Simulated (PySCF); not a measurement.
**Geometry relaxation, with input and output: SiF4**

System: SiF4.
Method: PBE0-D3(BJ)/def2-SVP geometry optimisation, gas phase (PySCF 2.14.0).

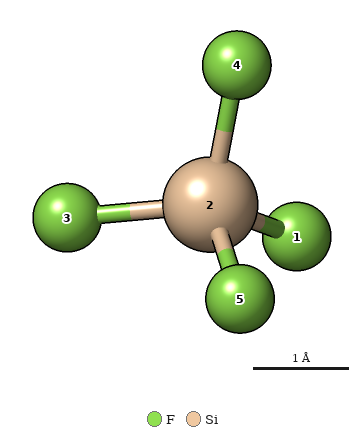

**Figure 1.** The starting structure (ball-and-stick view, seen at a tilt; atoms are numbered from 1 in the order of the input).

Input:
```
{"job": {"xc": "PBE0", "basis": "def2-SVP", "d3": "d3bj", "grid": 1, "kind": "geom"}, "charge": 0, "multiplicity": 1}
F      1.537500    -0.169542     0.258738
Si     0.003593     0.001235    -0.006849
F     -0.297879     1.488833    -0.392038
F     -0.795114    -0.375087     1.286563
F     -0.430856    -0.939734    -1.180784
```

The first line tells a small driver script what to run in PySCF; the rest is the geometry in Å.

Hardware: 1 CPU thread, shared host.

Command:
```bash
OMP_NUM_THREADS=1 python <driver script> task.json out
```

What the program printed:
```
step   0  E = -688.20353011  max force = 0.017416
step   1  E = -688.20489280  max force = 0.000906
step   2  E = -688.20492233  max force = 0.000306
step   3  E = -688.20502683  max force = 0.002069
step   4  E = -688.20506221  max force = 0.001336
step   5  E = -688.20508672  max force = 0.000624
step   6  E = -688.20508980  max force = 0.000187
optimisation converged
```

Trajectory as extended XYZ (Å, eV, eV/Å), 7 frames, from step=0 to step=6:
```
5
Properties=species:S:1:pos:R:3:forces:R:3 step=0 energy=-18726.97192
F     1.5375   -0.1695    0.2587    0.8814  -0.0976   0.1623
Si    0.0036    0.0012   -0.0069   -0.0001  -0.0034   0.0106
F    -0.2979    1.4888   -0.3920   -0.1611   0.8956  -0.2299
F    -0.7951   -0.3751    1.2866   -0.4604  -0.2438   0.7599
F    -0.4309   -0.9397   -1.1808   -0.2599  -0.5508  -0.7029
5
Properties=species:S:1:pos:R:3:forces:R:3 step=1 energy=-18727.00900
F     1.5553   -0.1772    0.2677   -0.0441  -0.0028  -0.0135
Si    0.0025    0.0017   -0.0069    0.0126  -0.0054   0.0004
F    -0.2915    1.5154   -0.3846    0.0032  -0.0453   0.0296
F    -0.8078   -0.3977    1.2982    0.0138   0.0156  -0.0466
F    -0.4393   -0.9370   -1.2086    0.0145   0.0379   0.0300
5
Properties=species:S:1:pos:R:3:forces:R:3 step=2 energy=-18727.00980
F     1.5546   -0.1870    0.2660   -0.0126  -0.0009  -0.0004
Si    0.0035    0.0013   -0.0069   -0.0060   0.0025  -0.0020
F    -0.2878    1.5193   -0.3654    0.0106  -0.0070   0.0113
F    -0.8131   -0.4058    1.2910    0.0086  -0.0104  -0.0116
F    -0.4381   -0.9224   -1.2190   -0.0006   0.0157   0.0026
5
Properties=species:S:1:pos:R:3:forces:R:3 step=3 energy=-18727.01265
F     1.5483   -0.2366    0.2552    0.1064  -0.0114   0.0214
Si    0.0051    0.0004   -0.0071   -0.0362   0.0187  -0.0034
F    -0.2581    1.5421   -0.2565    0.0051   0.0961  -0.0269
F    -0.8305   -0.4716    1.2525   -0.0359  -0.0585   0.0999
F    -0.4460   -0.8290   -1.2784   -0.0393  -0.0449  -0.0909
5
Properties=species:S:1:pos:R:3:forces:R:3 step=4 energy=-18727.01361
F     1.5488   -0.2518    0.2428    0.0624  -0.0076   0.0140
Si    0.0047   -0.0001   -0.0067   -0.0219   0.0155  -0.0042
F    -0.2500    1.5484   -0.2242    0.0045   0.0687  -0.0178
F    -0.8272   -0.4928    1.2486   -0.0168  -0.0413   0.0605
F    -0.4575   -0.7984   -1.2949   -0.0282  -0.0353  -0.0525
5
Properties=species:S:1:pos:R:3:forces:R:3 step=5 energy=-18727.01428
F     1.5522   -0.2517    0.2263   -0.0321   0.0059  -0.0112
Si    0.0033    0.0009   -0.0067    0.0103  -0.0109   0.0019
F    -0.2501    1.5514   -0.2251    0.0013  -0.0229   0.0105
F    -0.8097   -0.4969    1.2618    0.0146   0.0160  -0.0263
F    -0.4766   -0.7985   -1.2906    0.0059   0.0119   0.0251
5
Properties=species:S:1:pos:R:3:forces:R:3 step=6 energy=-18727.01436
F     1.5524   -0.2553    0.2177   -0.0096  -0.0010  -0.0049
Si    0.0034    0.0007   -0.0070    0.0037  -0.0025   0.0030
F    -0.2477    1.5527   -0.2146   -0.0032  -0.0094  -0.0001
F    -0.8060   -0.5011    1.2616    0.0059   0.0071  -0.0056
F    -0.4831   -0.7918   -1.2920    0.0033   0.0058   0.0075
```

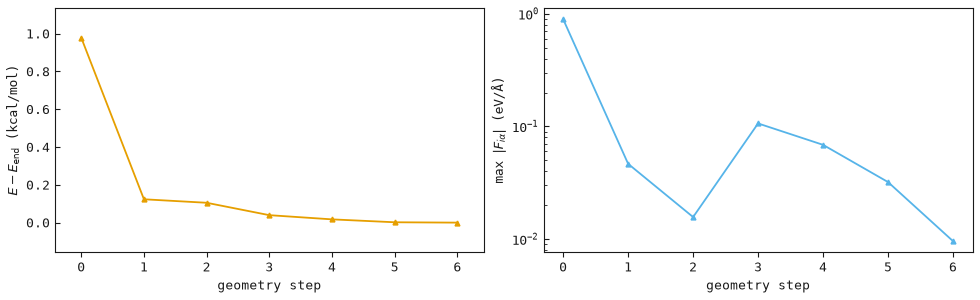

**Figure 2.** Progress of the relaxation, step by step (steps are counted from 0).

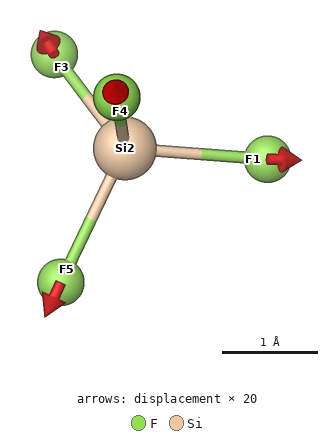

**Figure 3.** The starting structure with the displacements as red arrows, magnified 20 times (ball-and-stick view, seen at a tilt). The two geometries are laid on each other by the best rigid fit. After 6 geometry steps the energy has fallen by 0.98 kcal/mol. Largest force component: 0.9 eV/Å at the start, 0.0096 eV/Å at the end. The largest moves after the best rigid fit, 0.021 Å, are those of F4 and F5. By element the largest moves are F 0.021 Å, Si 0.001 Å. Distances before and after: F1–Si2 1.566 → 1.586 Å. (Atoms are counted from 1 in the order of the input.)

Summary:

```json
{"quantity": "outcome", "value": "converged"}
{"quantity": "total energy", "value": "−688.205090 hartree"}
{"quantity": "dipole moment", "value": "0.01 D"}
{"quantity": "point group", "value": "Td"}
{"quantity": "wall time", "value": "18 s"}
{"quantity": "peak memory", "value": "0.32 GiB"}
```

Hardware used: one thread of Arm Neoverse N1. The machine was shared with other jobs.
